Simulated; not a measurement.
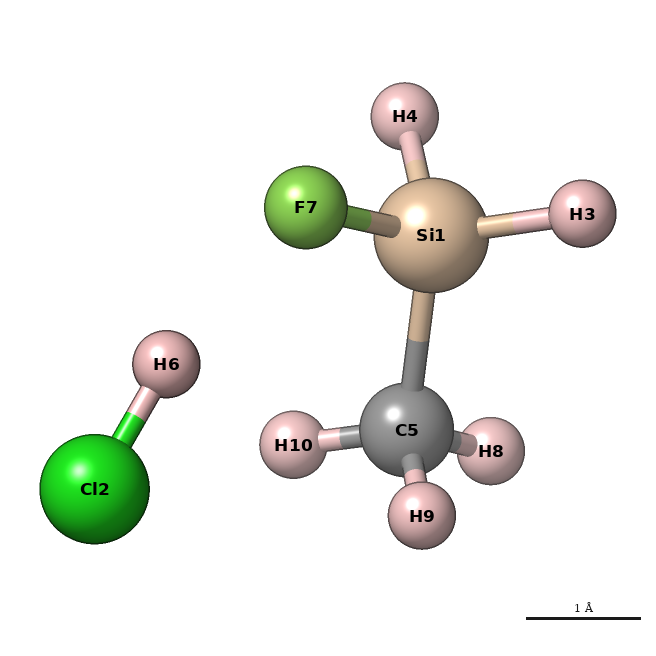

The geometry was computed by an optimisation with PBE0-D4/def2-TZVP.

Find the hydrogen bonds (donors O, N, F, S or Cl) and give their geometry.

```
    D–H···A  D–H (Å)  H···A (Å)  angle (°)            kind
Cl2–H6···F7     1.29       1.97        164  intermolecular
```

The PBE0-D4/def2-TZVP run behind this (10 atoms in its input) took 3.6 min of wall time on 4 threads of AMD EPYC. The host was shared, and the program was a development build.
